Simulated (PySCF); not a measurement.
NMR shielding calculation of SiH$_{4}$O$_{4}$

SiH$_{4}$O$_{4}$ (monosilicic acid), computed with GIAO PBE0/pcSseg-1 NMR shielding, non-relativistic, gas phase (PySCF 2.14.0).

The geometry comes from this level: PBE0-D3(BJ)/ma-def2-SVP. Figures and captions count atoms from 1; the log counts them from 0 in places.

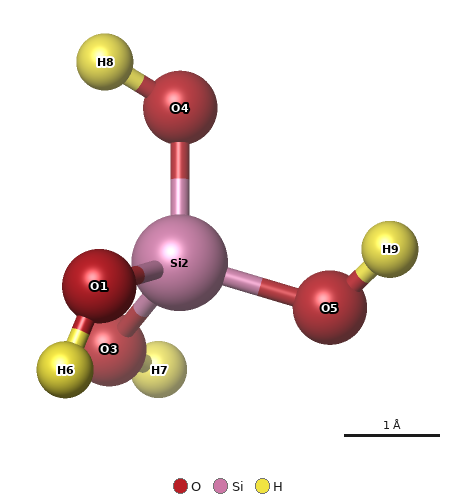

*The structure as given in the input (ball-and-stick view, seen at a tilt; atoms are numbered from 1 in the order of the input).*

Bond lengths as drawn: H–O 0.96 Å and O–Si 1.65 Å.

**The input**
```
{"job": {"kind": "nmr", "xc": "PBE0", "basis": "pcSseg-1", "pop": false}, "charge": 0, "multiplicity": 1}
O     -0.089565     0.952368    -1.352938
Si     0.004358     0.002554    -0.006432
O     -1.008782     0.675078     1.109695
O     -0.372525    -1.528548    -0.492589
O      1.488545    -0.090891     0.709763
H     -0.198921     1.897148    -1.212549
H     -0.858168     0.440862     2.029948
H     -1.048082    -1.618028    -1.170713
H      2.114002    -0.716467     0.333089
```

The first line tells a small driver script what to run in PySCF; the rest is the geometry in Å.

Run on 1 CPU thread, shared host.

Run as:
```bash
OMP_NUM_THREADS=1 python <driver script> task.json out
```

**Output**
```
coarse grid: 8448 points
cycle   1  E = -592.1842413531  dE =  7.369e-01  |g| = 1.251e+00  |ddm| = 2.771e+00
cycle   2  E = -591.9774782330  dE =  2.068e-01  |g| = 1.667e+00  |ddm| = 1.524e+00
cycle   3  E = -592.4509972752  dE = -4.735e-01  |g| = 4.640e-02  |ddm| = 9.182e-01
cycle   4  E = -592.4513853583  dE = -3.881e-04  |g| = 1.130e-02  |ddm| = 4.186e-02
cycle   5  E = -592.4514109004  dE = -2.554e-05  |g| = 2.951e-03  |ddm| = 1.306e-02
cycle   6  E = -592.4514123597  dE = -1.459e-06  |g| = 2.775e-04  |ddm| = 2.517e-03
final grid: 78248 points
cycle   7  E = -592.5180030856  dE = -2.118e-05  |g| = 8.171e-03  |ddm| = 1.181e-02
cycle   8  E = -592.5179948493  dE =  8.236e-06  |g| = 1.077e-02  |ddm| = 9.496e-03
cycle   9  E = -592.5180135115  dE = -1.866e-05  |g| = 1.880e-04  |ddm| = 5.440e-03
cycle  10  E = -592.5180135171  dE = -5.540e-09  |g| = 7.876e-05  |ddm| = 1.703e-04
cycle  11  E = -592.5180135180  dE = -9.682e-10  |g| = 2.623e-05  |ddm| = 6.962e-05
```

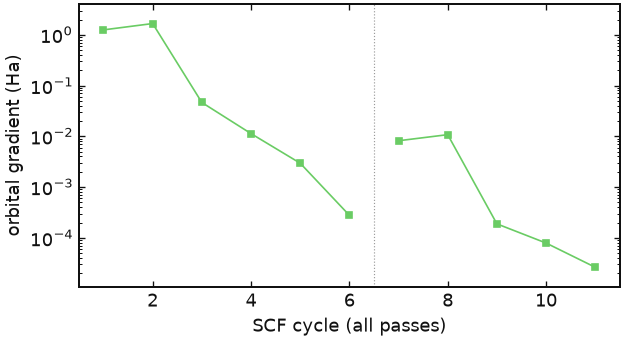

*Convergence of the self-consistent field: orbital gradient against the SCF cycle. The dotted line marks the change from a coarse to the final integration grid.*

The first 6 cycles use a coarse grid, the final grid takes over at cycle 7, and the field converges after 11 cycles in all.

```
converged SCF energy = -592.5180135180

GIAO shielding tensors (ppm)
atom      isotropic    diamagn.    paramagn.     s11        s22        s33       span
  0 O      288.557     389.955    -101.397    264.473    271.322    329.877     65.404
  1 Si     418.057     880.127    -462.070    408.532    408.821    436.819     28.288
  2 O      288.543     390.003    -101.460    264.517    271.266    329.847     65.330
  3 O      288.548     389.985    -101.437    264.501    271.357    329.785     65.284
  4 O      288.648     389.981    -101.333    264.584    271.395    329.967     65.384
  5 H       29.462      31.115      -1.653     21.393     23.988     43.004     21.611
  6 H       29.460      31.134      -1.673     21.393     23.996     42.992     21.599
  7 H       29.459      31.123      -1.663     21.402     23.966     43.010     21.608
  8 H       29.461      31.111      -1.650     21.389     23.998     42.996     21.606
```

**Results in brief**

```tsv
quantity	value
outcome	converged
total energy	−592.518014 hartree
HOMO	−9.05 eV
LUMO	0.61 eV
dipole moment	0.02 D
isotropic shielding, O	288.5 to 288.6 ppm
isotropic shielding, Si	418.1 ppm
isotropic shielding, H	29.5 ppm
wall time	2.7 s
peak memory	0.55 GiB
```

Hardware: one thread of AMD EPYC 9R45. The machine was shared with other jobs.
